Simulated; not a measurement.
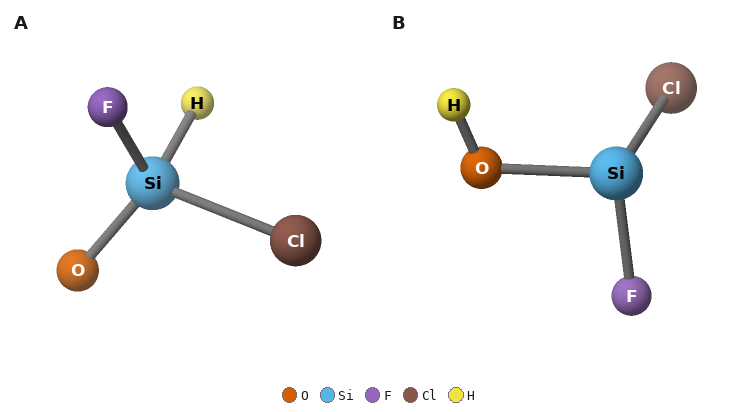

2 stationary structures of one formula. State: charge −1, singlet. Geometries: PBE0-D4/def2-TZVPD. Electronic energies: RHF-CCSD(T) (frozen core)/def2-TZVPPD, without zero-point energy. No frequency run is at hand to confirm each as a minimum.

Which structure is the most stable?

A is lowest (C1); B lies 0.816 eV above it (C1).

Give E(B) − E(A) in eV at these levels too: r2SCAN-D4/def2-TZVPPD; PBE0-D4/def2-TZVPPD; B3LYP-D4/def2-TZVPPD; PBE-D4/def2-TZVPPD; RHF-CCSD(T) (frozen core)/def2-TZVPPD; PBE0-D4/def2-TZVPD; ωB97M-V/def2-TZVPPD.

| level | E(B) − E(A) (eV) |
| --- | --- |
| r2SCAN-D4/def2-TZVPPD | +0.862 |
| PBE0-D4/def2-TZVPPD | +0.725 |
| B3LYP-D4/def2-TZVPPD | +0.749 |
| PBE-D4/def2-TZVPPD | +0.682 |
| RHF-CCSD(T) (frozen core)/def2-TZVPPD | +0.816 |
| PBE0-D4/def2-TZVPD | +0.754 |
| ωB97M-V/def2-TZVPPD | +0.694 |

Timing: 14 timed runs behind this (inputs of 5 atoms) took 2.3 to 86 s of wall time each (median 5.5 s), on 2 threads of Arm Neoverse V2. The hosts were shared, and the program was a development build.
